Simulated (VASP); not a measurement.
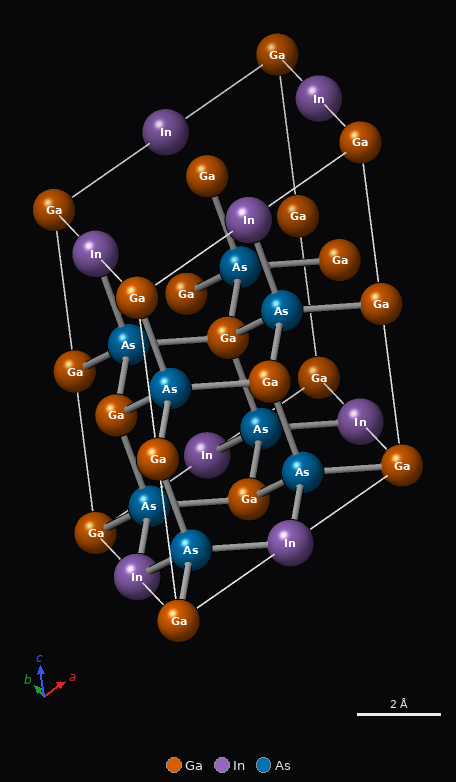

Fig. 1: The input geometry (ball-and-stick view of the cell of the calculation, seen slightly off an axis). An atom can appear more than once, as a periodic image. Near neighbours in the periodic cell (some may lie outside the picture): Ga has 4 As at 2.49 Å; In has 4 As at 2.49 Å; As has 2 Ga at 2.49 Å and 2 In at 2.49 Å; As has 4 Ga at 2.49 Å; As has 3 Ga at 2.49 Å and 1 In at 2.49 Å.

Geometry relaxation, with input and output: InGa3As4 (part 1 of 3)

System: InGa3As4 (Amm2, 16 atoms in the cell).
Method: Kohn-Sham DFT of a periodic cell, PBEsol, VASP PAW PBE potentials, recommended (VASP 6.6.1).

The run did not end well.

INCAR:
```
SYSTEM = InGa3As4
  ALGO = Fast
  EDIFF = 1E-7
  EDIFFG = -0.01
  ENCUT = 520
  GGA = PS
  IBRION = 2
  ISIF = 3
  ISMEAR = 0
  LASPH = .TRUE.
  LCHARG = .FALSE.
  LREAL = .FALSE.
  LWAVE = .FALSE.
  NELM = 60
  NSW = 40
  PREC = Accurate
  SIGMA = 0.03
```

KPOINTS:
```
k-points
0
G
  4 4 4
  0 0 0
```

POSCAR:
```
InGa3As4
1.0
    0.0000000000      5.7600000000      5.7600000000
    5.7600000000      0.0000000000      5.7600000000
    5.7600000000      5.7600000000      0.0000000000
Ga In As
6 2 8
Direct
    0.0000000000      0.0000000000      0.0000000000
    0.0000000000      0.0000000000      0.5000000000
    0.0000000000      0.5000000000      0.5000000000
    0.5000000000      0.0000000000      0.5000000000
    0.5000000000      0.5000000000      0.0000000000
    0.5000000000      0.5000000000      0.5000000000
    0.0000000000      0.5000000000      0.0000000000
    0.5000000000      0.0000000000      0.0000000000
    0.1250000000      0.1250000000      0.1250000000
    0.1250000000      0.1250000000      0.6250000000
    0.1250000000      0.6250000000      0.1250000000
    0.1250000000      0.6250000000      0.6250000000
    0.6250000000      0.1250000000      0.1250000000
    0.6250000000      0.1250000000      0.6250000000
    0.6250000000      0.6250000000      0.1250000000
    0.6250000000      0.6250000000      0.6250000000
```

Hardware: 1 thread of Intel Xeon @ 2.50GHz (Skylake/Cascade Lake), 192 GiB of memory available, shared host.

Command:
```bash
cat potpaw_PBE.64/Ga_d/POTCAR potpaw_PBE.64/In_d/POTCAR potpaw_PBE.64/As/POTCAR > POTCAR
mpirun -np 1 vasp_std > vasp.out
```

OSZICAR:
```
N       E                     dE             d eps       ncg     rms          rms(c)
DAV:   1     0.155443596341E+04    0.15544E+04   -0.61798E+04  3394   0.226E+03
DAV:   2     0.271891862329E+03   -0.12825E+04   -0.12391E+04  3192   0.657E+02
DAV:   3    -0.394335353691E+02   -0.31133E+03   -0.29294E+03  3616   0.236E+02
DAV:   4    -0.707836892969E+02   -0.31350E+02   -0.30626E+02  3808   0.703E+01
DAV:   5    -0.724699594087E+02   -0.16863E+01   -0.16725E+01  4296   0.175E+01    0.120E+01
RMM:   6    -0.709583850654E+02    0.15116E+01   -0.29459E+00  3752   0.786E+00    0.633E+00
RMM:   7    -0.707290251964E+02    0.22936E+00   -0.25524E+00  3661   0.411E+00    0.156E+00
RMM:   8    -0.707043374102E+02    0.24688E-01   -0.29239E-01  3763   0.334E+00    0.664E-01
RMM:   9    -0.707106602082E+02   -0.63228E-02   -0.10735E-01  4581   0.119E+00    0.627E-01
RMM:  10    -0.707124619864E+02   -0.18018E-02   -0.19392E-02  4188   0.601E-01    0.477E-01
RMM:  11    -0.707146671081E+02   -0.22051E-02   -0.12141E-02  4192   0.360E-01    0.837E-01
RMM:  12    -0.707137098140E+02    0.95729E-03   -0.78398E-03  3787   0.292E-01    0.260E-01
RMM:  13    -0.707139917687E+02   -0.28195E-03   -0.32290E-03  4706   0.177E-01    0.374E-01
RMM:  14    -0.707141261653E+02   -0.13440E-03   -0.15184E-03  4924   0.106E-01    0.462E-01
RMM:  15    -0.707142014104E+02   -0.75245E-04   -0.77737E-04  4981   0.678E-02    0.498E-01
RMM:  16    -0.707142431080E+02   -0.41698E-04   -0.41213E-04  4407   0.441E-02    0.530E-01
RMM:  17    -0.707142817811E+02   -0.38673E-04   -0.30354E-04  3866   0.508E-02    0.406E-01
RMM:  18    -0.707142766684E+02    0.51127E-05   -0.11476E-04  4030   0.351E-02    0.348E-01
RMM:  19    -0.707142561987E+02    0.20470E-04   -0.80497E-05  3858   0.248E-02    0.299E-01
RMM:  20    -0.707142495129E+02    0.66858E-05   -0.42997E-05  3889   0.166E-02    0.232E-01
RMM:  21    -0.707142422020E+02    0.73108E-05   -0.35273E-05  4001   0.174E-02    0.160E-01
RMM:  22    -0.707142406116E+02    0.15904E-05   -0.58525E-05  4275   0.247E-02    0.284E-02
RMM:  23    -0.707142447116E+02   -0.41000E-05   -0.26131E-05  3985   0.216E-02    0.107E-01
RMM:  24    -0.707142427340E+02    0.19776E-05   -0.77865E-06  3779   0.120E-02    0.124E-01
RMM:  25    -0.707142352539E+02    0.74801E-05   -0.80286E-06  3433   0.702E-03    0.911E-02
RMM:  26    -0.707142330476E+02    0.22064E-05   -0.94958E-06  3475   0.691E-03    0.390E-02
RMM:  27    -0.707142331332E+02   -0.85634E-07   -0.21684E-06  3132   0.448E-03    0.263E-02
RMM:  28    -0.707142333041E+02   -0.17088E-06   -0.15139E-06  2819   0.286E-03    0.152E-02
RMM:  29    -0.707142335712E+02   -0.26715E-06   -0.90741E-07  2701   0.255E-03    0.101E-03
RMM:  30    -0.707142336470E+02   -0.75728E-07   -0.45011E-07  2318   0.182E-03
   1 F= -.70714234E+02 E0= -.70714152E+02  d E =-.707142E+02
       N       E                     dE             d eps       ncg     rms          rms(c)
DAV:   1    -0.715454543459E+02   -0.83122E+00   -0.25270E+01  3800   0.332E+01    0.515E+00
RMM:   2    -0.711969212160E+02    0.34853E+00   -0.28858E+00  3830   0.981E+00    0.224E+00
RMM:   3    -0.711029750081E+02    0.93946E-01   -0.57399E-01  3903   0.415E+00    0.620E-01
RMM:   4    -0.710975190414E+02    0.54560E-02   -0.13239E-01  4161   0.163E+00    0.326E-01
RMM:   5    -0.710988853150E+02   -0.13663E-02   -0.29367E-02  4500   0.831E-01    0.274E-01
RMM:   6    -0.710991328285E+02   -0.24751E-03   -0.75344E-03  4318   0.388E-01    0.163E-01
RMM:   7    -0.710992293203E+02   -0.96492E-04   -0.24955E-03  4517   0.210E-01    0.569E-02
RMM:   8    -0.710993088278E+02   -0.79507E-04   -0.16292E-03  4351   0.120E-01    0.147E-01
RMM:   9    -0.710993456914E+02   -0.36864E-04   -0.44063E-04  4746   0.727E-02    0.222E-01
RMM:  10    -0.710993339897E+02    0.11702E-04   -0.25369E-04  4061   0.478E-02    0.154E-01
RMM:  11    -0.710993367082E+02   -0.27185E-05   -0.77457E-05  4430   0.264E-02    0.155E-01
RMM:  12    -0.710993402560E+02   -0.35478E-05   -0.43825E-05  3599   0.185E-02    0.129E-01
RMM:  13    -0.710993397241E+02    0.53189E-06   -0.19184E-05  3506   0.131E-02    0.908E-02
RMM:  14    -0.710993395825E+02    0.14158E-06   -0.12038E-05  3339   0.872E-03    0.786E-02
RMM:  15    -0.710993400013E+02   -0.41886E-06   -0.49791E-06  3081   0.647E-03    0.712E-02
RMM:  16    -0.710993403760E+02   -0.37464E-06   -0.31477E-06  2881   0.466E-03    0.834E-02
RMM:  17    -0.710993402261E+02    0.14985E-06   -0.38364E-06  3375   0.646E-03    0.196E-02
RMM:  18    -0.710993404193E+02   -0.19320E-06   -0.18819E-06  3034   0.399E-03    0.655E-03
RMM:  19    -0.710993405939E+02   -0.17460E-06   -0.79826E-07  2708   0.294E-03    0.668E-04
RMM:  20    -0.710993406183E+02   -0.24378E-07   -0.45385E-07  2364   0.206E-03
   2 F= -.71099341E+02 E0= -.71099051E+02  d E =-.385107E+00
       N       E                     dE             d eps       ncg     rms          rms(c)
DAV:   1    -0.711440888658E+02   -0.44748E-01   -0.16557E+00  3760   0.811E+00    0.133E+00
RMM:   2    -0.711216587239E+02    0.22430E-01   -0.19542E-01  3844   0.256E+00    0.566E-01
RMM:   3    -0.711156054510E+02    0.60533E-02   -0.36511E-02  3892   0.103E+00    0.141E-01
RMM:   4    -0.711153190390E+02    0.28641E-03   -0.90599E-03  4206   0.414E-01    0.933E-02
RMM:   5    -0.711154166072E+02   -0.97568E-04   -0.18913E-03  4659   0.205E-01    0.910E-02
RMM:   6    -0.711154201519E+02   -0.35447E-05   -0.46967E-04  4140   0.941E-02    0.631E-02
RMM:   7    -0.711154128031E+02    0.73488E-05   -0.22341E-04  4433   0.603E-02    0.354E-02
RMM:   8    -0.711154062626E+02    0.65405E-05   -0.10513E-04  3980   0.380E-02    0.363E-02
RMM:   9    -0.711154092132E+02   -0.29506E-05   -0.36295E-05  4724   0.205E-02    0.489E-02
RMM:  10    -0.711154110630E+02   -0.18497E-05   -0.20309E-05  3796   0.133E-02    0.459E-02
RMM:  11    -0.711154106025E+02    0.46044E-06   -0.66694E-06  3294   0.848E-03    0.416E-02
RMM:  12    -0.711154112309E+02   -0.62841E-06   -0.43134E-06  3075   0.560E-03    0.374E-02
RMM:  13    -0.711154114605E+02   -0.22957E-06   -0.17727E-06  2796   0.439E-03    0.309E-02
RMM:  14    -0.711154115003E+02   -0.39781E-07   -0.11344E-06  2634   0.296E-03    0.275E-02
RMM:  15    -0.711154115263E+02   -0.26037E-07   -0.45687E-07  2396   0.204E-03
   3 F= -.71115412E+02 E0= -.71115184E+02  d E =-.401178E+00
       N       E                     dE             d eps       ncg     rms          rms(c)
DAV:   1    -0.718673052132E+02   -0.75189E+00   -0.14376E+01  4348   0.304E+01    0.513E+00
RMM:   2    -0.712860460856E+02    0.58126E+00   -0.16449E+00  3803   0.801E+00    0.226E+00
RMM:   3    -0.711594879821E+02    0.12656E+00   -0.39536E-01  3637   0.344E+00    0.492E-01
RMM:   4    -0.711534214337E+02    0.60665E-02   -0.90655E-02  3916   0.132E+00    0.304E-01
RMM:   5    -0.711544896695E+02   -0.10682E-02   -0.21321E-02  4459   0.643E-01    0.288E-01
RMM:   6    -0.711543914548E+02    0.98215E-04   -0.46081E-03  3830   0.385E-01    0.145E-01
RMM:   7    -0.711543266157E+02    0.64839E-04   -0.19622E-03  4221   0.204E-01    0.844E-02
RMM:   8    -0.711543824922E+02   -0.55877E-04   -0.66342E-04  4554   0.110E-01    0.600E-02
RMM:   9    -0.711543929664E+02   -0.10474E-04   -0.15660E-04  4684   0.501E-02    0.581E-02
RMM:  10    -0.711543988243E+02   -0.58579E-05   -0.73737E-05  4154   0.313E-02    0.103E-01
RMM:  11    -0.711543931934E+02    0.56309E-05   -0.71236E-05  3830   0.497E-02    0.260E-02
RMM:  12    -0.711543948317E+02   -0.16382E-05   -0.18686E-05  4192   0.143E-02    0.163E-02
RMM:  13    -0.711543956125E+02   -0.78086E-06   -0.75418E-06  3846   0.903E-03    0.197E-02
RMM:  14    -0.711543955500E+02    0.62500E-07   -0.47016E-06  3301   0.712E-03    0.121E-02
RMM:  15    -0.711543954660E+02    0.84026E-07   -0.23870E-06  3301   0.609E-03    0.134E-02
RMM:  16    -0.711543954603E+02    0.57007E-08   -0.13759E-06  2452   0.374E-03    0.121E-02
RMM:  17    -0.711543953959E+02    0.64345E-07   -0.72391E-07  2328   0.353E-03
   4 F= -.71154395E+02 E0= -.71154152E+02  d E =-.389839E-01
       N       E                     dE             d eps       ncg     rms          rms(c)
DAV:   1    -0.711714446254E+02   -0.17049E-01   -0.32847E-01  4216   0.480E+00    0.749E-01
RMM:   2    -0.711589213219E+02    0.12523E-01   -0.36509E-02  3819   0.120E+00    0.339E-01
RMM:   3    -0.711559068993E+02    0.30144E-02   -0.92160E-03  3583   0.551E-01    0.701E-02
RMM:   4    -0.711557416959E+02    0.16520E-03   -0.19991E-03  3806   0.198E-01    0.345E-02
RMM:   5    -0.711557711109E+02   -0.29415E-04   -0.49954E-04  4600   0.986E-02    0.427E-02
RMM:   6    -0.711557932773E+02   -0.22166E-04   -0.12396E-04  4604   0.410E-02    0.700E-02
RMM:   7    -0.711557605599E+02    0.32717E-04   -0.10949E-04  3653   0.631E-02    0.207E-02
RMM:   8    -0.711557597190E+02    0.84087E-06   -0.16611E-05  4018   0.172E-02    0.169E-02
RMM:   9    -0.711557599384E+02   -0.21938E-06   -0.44475E-06  4099   0.898E-03    0.176E-02
RMM:  10    -0.711557602610E+02   -0.32254E-06   -0.17590E-06  3725   0.625E-03    0.158E-02
RMM:  11    -0.711557599244E+02    0.33656E-06   -0.12348E-06  2970   0.429E-03    0.506E-03
RMM:  12    -0.711557594545E+02    0.46989E-06   -0.15701E-06  3169   0.488E-03    0.424E-03
RMM:  13    -0.711557595157E+02   -0.61165E-07   -0.40311E-07  2495   0.240E-03
```

Parts of OUTCAR:
```
SYSTEM = InGa3As4
   EDIFF = 1E-7
   EDIFFG = -0.01
   ENCUT = 520
   GGA = PS
   IBRION = 2
   ISIF = 3
   ISMEAR = 0
   LASPH = .TRUE.
   LREAL = .FALSE.
   NELM = 60
   NSW = 40
   PREC = Accurate

 ion  position               nearest neighbor table
   1  0.000  0.000  0.000-   9 2.49  10 2.49  11 2.49  13 2.49
   2  0.000  0.000  0.500-   9 2.49  10 2.49  12 2.49  14 2.49
   3  0.000  0.500  0.500-  10 2.49  11 2.49  12 2.49  16 2.49
   4  0.500  0.000  0.500-  10 2.49  13 2.49  14 2.49  16 2.49
   5  0.500  0.500  0.000-  11 2.49  13 2.49  15 2.49  16 2.49
   6  0.500  0.500  0.500-  12 2.49  14 2.49  15 2.49  16 2.49
   7  0.000  0.500  0.000-   9 2.49  11 2.49  12 2.49  15 2.49
   8  0.500  0.000  0.000-   9 2.49  13 2.49  14 2.49  15 2.49
   9  0.125  0.125  0.125-   1 2.49   2 2.49   7 2.49   8 2.49
  10  0.125  0.125  0.625-   1 2.49   2 2.49   3 2.49   4 2.49
  11  0.125  0.625  0.125-   1 2.49   3 2.49   5 2.49   7 2.49
  12  0.125  0.625  0.625-   2 2.49   3 2.49   6 2.49   7 2.49
  13  0.625  0.125  0.125-   1 2.49   4 2.49   5 2.49   8 2.49
  14  0.625  0.125  0.625-   2 2.49   4 2.49   6 2.49   8 2.49
  15  0.625  0.625  0.125-   5 2.49   6 2.49   7 2.49   8 2.49
  16  0.625  0.625  0.625-   3 2.49   4 2.49   5 2.49   6 2.49

  LATTYP: Found a face centered cubic cell.
 ALAT       =    11.5200000000

  Lattice vectors:

 A1 = (   0.0000000000,   5.7600000000,   5.7600000000)
 A2 = (   5.7600000000,   0.0000000000,   5.7600000000)
 A3 = (   5.7600000000,   5.7600000000,   0.0000000000)

Analysis of symmetry for initial positions (statically):
=====================================================================
 Subroutine PRICEL returns following result:

  LATTYP: Found a base centered orthorhombic cell.
 ALAT       =     8.1458701193
 B/A-ratio  =     1.4142135624
 C/A-ratio  =     0.5000000000

  Lattice vectors:

 A1 = (  -2.8800000000,  -2.8800000000,  -5.7600000000)
 A2 = (  -2.8800000000,  -2.8800000000,   5.7600000000)
 A3 = (  -2.8800000000,   2.8800000000,   0.0000000000)

   2 primitive cells build up your supercell.

 Routine SETGRP: Setting up the symmetry group for a
 face centered cubic supercell.

 Subroutine GETGRP returns: Found  4 space group operations
 (whereof  2 operations were pure point group operations)
 out of a pool of 48 trial point group operations.

The static configuration has the point symmetry C_1h.
 The point group associated with its full space group is C_2v.

Analysis of symmetry for dynamics (positions and initial velocities):
=====================================================================
 Subroutine PRICEL returns following result:

  LATTYP: Found a base centered orthorhombic cell.
 ALAT       =     8.1458701193
 B/A-ratio  =     1.4142135624
 C/A-ratio  =     0.5000000000

  Lattice vectors:

 A1 = (  -2.8800000000,  -2.8800000000,  -5.7600000000)
 A2 = (  -2.8800000000,  -2.8800000000,   5.7600000000)
 A3 = (  -2.8800000000,   2.8800000000,   0.0000000000)

   2 primitive cells build up your supercell.

 Routine SETGRP: Setting up the symmetry group for a
 face centered cubic supercell.

 Subroutine GETGRP returns: Found  4 space group operations
 (whereof  2 operations were pure point group operations)
 out of a pool of 48 trial point group operations.

The dynamic configuration has the point symmetry C_1h.
 The point group associated with its full space group is C_2v.

 Subroutine INISYM returns: Found  4 space group operations
 (whereof  2 operations are pure point group operations),
 and found     2 'primitive' translations

----------------------------------------------------------------------------------------

                                     Primitive cell

  volume of cell :     191.1030

  direct lattice vectors                    reciprocal lattice vectors
    -2.880000000 -2.880000000 -5.760000000    -0.086805556 -0.086805556 -0.086805556
    -2.880000000 -2.880000000  5.760000000    -0.086805556 -0.086805556  0.086805556
    -2.880000000  2.880000000  0.000000000    -0.173611111  0.173611111  0.000000000

  length of vectors
     7.054530459  7.054530459  4.072935060     0.150351633  0.150351633  0.245523188

  position of ions in fractional coordinates (direct lattice)
     0.000000000  0.000000000  0.000000000
     0.500000000  0.500000000  0.000000000
     0.000000000  0.500000000  0.500000000
     0.500000000  0.000000000  0.500000000
     0.625000000  0.875000000  0.000000000
     0.125000000  0.375000000  0.000000000
     0.125000000  0.875000000  0.500000000
     0.625000000  0.375000000  0.500000000

  ion indices of the primitive-cell ions
   primitive index   ion index
                 1           1
                 2           2
                 3           3
                 4           7
                 5           9
                 6          10
                 7          11
                 8          12

----------------------------------------------------------------------------------------

 KPOINTS: k-points

Automatic generation of k-mesh.
 Grid dimensions read from file:
 generate k-points for:    4    4    4

 Generating k-lattice:

  Cartesian coordinates                     Fractional coordinates (reciprocal lattice)
    -0.021701389  0.021701389  0.021701389     0.250000000  0.000000000  0.000000000
     0.021701389 -0.021701389  0.021701389     0.000000000  0.250000000  0.000000000
     0.021701389  0.021701389 -0.021701389     0.000000000  0.000000000  0.250000000

  Length of vectors
     0.037587908  0.037587908  0.037587908

  Shift w.r.t. Gamma in fractional coordinates (k-lattice)
     0.000000000  0.000000000  0.000000000

 Subroutine IBZKPT returns following result:
 ===========================================

 Found     18 irreducible k-points:
```

Cost: the PBEsol cell relaxation behind this (16 atoms in its input) was stopped at its time limit after 3.4 h of wall time on one MPI rank of Intel Xeon Platinum 8175M (Skylake/Cascade Lake). The machine was shared with other jobs.
